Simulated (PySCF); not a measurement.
System: C4H3F2O2 (doublet).

Input

```
{"job": {"kind": "epr", "basis": "pcH-1"}, "charge": 0, "multiplicity": 2}
O      2.322213     0.370071    -0.385656
C      1.036754     0.187908    -0.115995
C      0.176046     0.876868     0.728433
F      0.531541     1.922079     1.473307
C     -1.070651     0.287138     0.682831
C     -0.970880    -0.795696    -0.328130
F     -1.713659    -0.508486    -1.472025
O      0.377736    -0.856554    -0.706799
H      2.605503    -0.268290    -1.054711
H     -1.969699     0.580777     1.176127
H     -1.319478    -1.793145    -0.023346
```

Command:

```sh
OMP_NUM_THREADS=1 python probes_run.py task.json out
```

Geometry: GFN2-xTB.

Method: PySCF 2.14.0, density-fitted response routines, UKS B3LYP, pcH-1 on C F H O, non-relativistic, mean-field spin-orbit, GIAO.

Predict the electron density, electron localisation function and spin density between the atoms.

C–O (1.33 Å): the density is about 2.5 e/Å³ at the midpoint; the ELF peaks at about 0.90 between the atoms; a shared but strongly polarised pair.
C–F (1.33 Å): the density is about 2.3 e/Å³ at the midpoint; the ELF peaks at about 0.85 between the atoms, as expected for a shared but strongly polarised pair.
C–C (1.38 Å): ρ at the midpoint is about 2.1 e/Å³; the ELF peaks at about 0.95 between the atoms: localised, covalent bonding.
O–H (0.97 Å): the density is about 3.7 e/Å³ at the midpoint; the ELF climbs to about 1 towards the hydrogen, as it does in any bond to H (an ordinary covalent bond to hydrogen).
The unpaired spin (1 electron) lies mostly on C5 (about 0.4), C2 (about 0.3) and O1 (about 0.1), in electrons by Hirshfeld's partition.

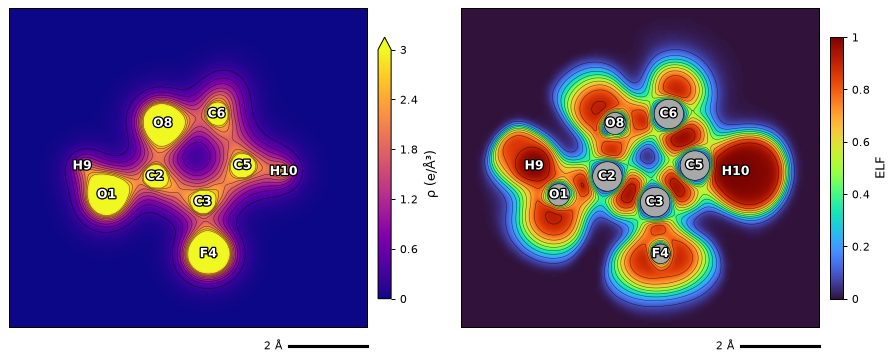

Computed electron density and electron localisation function on the plane of atoms C3, C5 and H10, in this order. Grey discs cover the atomic cores in the ELF map. 

The PySCF run behind this (11 atoms in its input) took 29 s of wall time on one thread of Intel Xeon 6975P-C, with a peak memory of 0.89 GiB. The host was shared, so the time is rough.
